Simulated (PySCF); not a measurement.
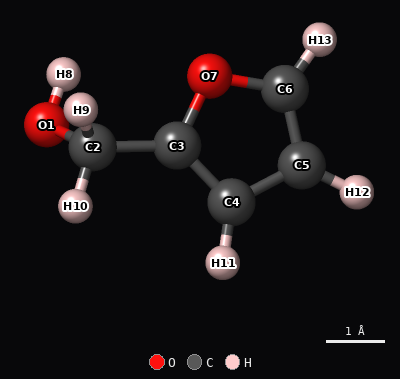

Starting structure of C5H6O2. Style: ball-and-stick. Shown at a tilt.

The start comes from GFN2-xTB.

Computed with PBE0-D3(BJ)/def2-SVP geometry optimisation, gas phase (PySCF 2.14.0, density-fitted response routines).

```xyz
13

O    -2.4077    0.0574   -0.8714
C    -1.6952   -0.3377    0.2800
C    -0.2217   -0.1148    0.1516
C     0.8347   -0.9747    0.1072
C     1.9939   -0.1728   -0.0382
C     1.5555    1.1123   -0.0780
O     0.2174    1.1609    0.0371
H    -2.1917    0.9781   -1.0606
H    -2.0720    0.2034    1.1626
H    -1.8908   -1.4035    0.4083
H     0.7954   -2.0423    0.1720
H     3.0071   -0.5119   -0.1052
H     2.0708    2.0461   -0.1831
```

> Where does the relaxation end?

After 5 geometry steps the energy has fallen by 0.041 eV. Largest force component: 0.7 eV/Å at the start, 0.014 eV/Å at the end. H8 moves most after the best rigid fit: 0.055 Å. Largest moves by element: H 0.055 Å, O 0.037 Å, C 0.034 Å. Some distances before and after: C4–H11 1.070 → 1.088 Å, C4–C5 1.417 → 1.431 Å, C2–C3 1.496 → 1.487 Å, C2–H10 1.091 → 1.099 Å. Among the angles between lasting bonds that change: C2–C3–C4 132.3° → 134.6°, C2–C3–O7 117.8° → 115.7°. The run took about 30 core-seconds on a shared host.

Step by step:

| step | E − E(0), eV | largest force component, eV/Å |
| --- | --- | --- |
| 0 | 0.0000 | 0.7045 |
| 1 | -0.0387 | 0.2185 |
| 2 | -0.0397 | 0.1445 |
| 3 | -0.0404 | 0.0811 |
| 4 | -0.0402 | 0.0898 |
| 5 | -0.0406 | 0.0143 |

The structure at the end:

```xyz
13

O    -2.3962    0.0916   -0.8800
C    -1.7018   -0.3281    0.2656
C    -0.2298   -0.1474    0.1586
C     0.8395   -0.9944    0.1204
C     1.9990   -0.1708   -0.0380
C     1.5420    1.1107   -0.0901
O     0.1981    1.1338    0.0333
H    -2.1480    1.0077   -1.0451
H    -2.0672    0.1930    1.1744
H    -1.9090   -1.3986    0.4048
H     0.8012   -2.0792    0.1918
H     3.0360   -0.4919   -0.1079
H     2.0318    2.0740   -0.2057
```

After the run, drawn alike:

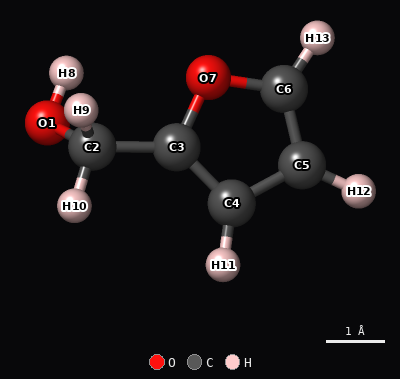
